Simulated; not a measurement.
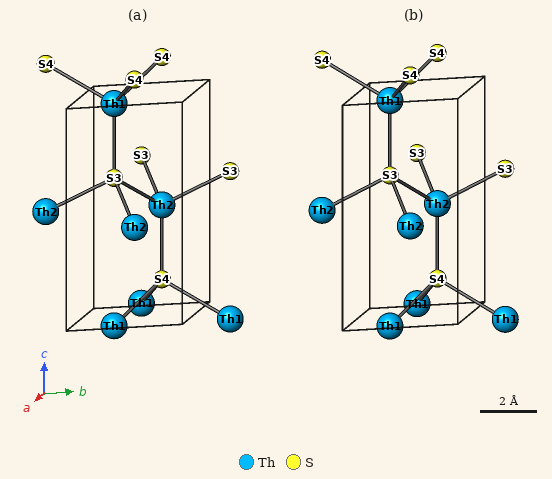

The structure of a crystal of ThS (built on the wurtzite type) (coarse preliminary run) before (left) and after (right) a relaxation, at one scale.

Style: ball-and-stick. Shown: the cell of the calculation, slightly off an axis.

Case: volume 34.502 Å^3/atom.

Level of theory: DFT LDA, scalar-relativistic, plane waves, PAW. (plane-wave cutoff 420 eV; k-point mesh 6 × 6 × 4; occupations gaussian; smearing width 0.05 eV; no spin polarisation; cell relaxed at fixed volume; force threshold 0.04 eV/Å; at most 40 steps)

Summarise the run.

Answer. After 1 accepted move (2 points after the start) the energy has fallen by 7.6 meV per cell of the calculation. Largest force component: 0.023 eV/Å at the start, 0.0071 eV/Å at the end. Pressure: −9.22 GPa at the start and −9.50 GPa at the end. At 1 point the geometry stayed and the basis and grid were re-selected for the new cell (energy shift of less than 0.05 meV per cell of the calculation at most each time). The largest moves relative to the cell, 0.011 Å, are those of Th1, Th2, S3 and S4. Th1 goes along −c. Largest moves by element: Th 0.011 Å, S 0.011 Å. The drawn cell changes at constant volume: a = b 4.406 → 4.374 Å (−0.7 %), c 8.210 → 8.331 Å (+1.5 %). Among the contacts that change: Th1–S3 2.749 → 2.768 Å. The space group stays P6_3mc (No. 186).

Timing: the LDA fixed-volume relaxation behind this (4 atoms in its input) took 12 s of wall time on 4 threads of Arm Neoverse N1, with a peak memory of 0.41 GiB. Launch command: `dft run input.yaml --threads 4 --pin off --max-ram 4096MiB --backend cpu --events-out ev --progress --plain --runs-dir out`. The host was shared with other jobs. The program was a development build.
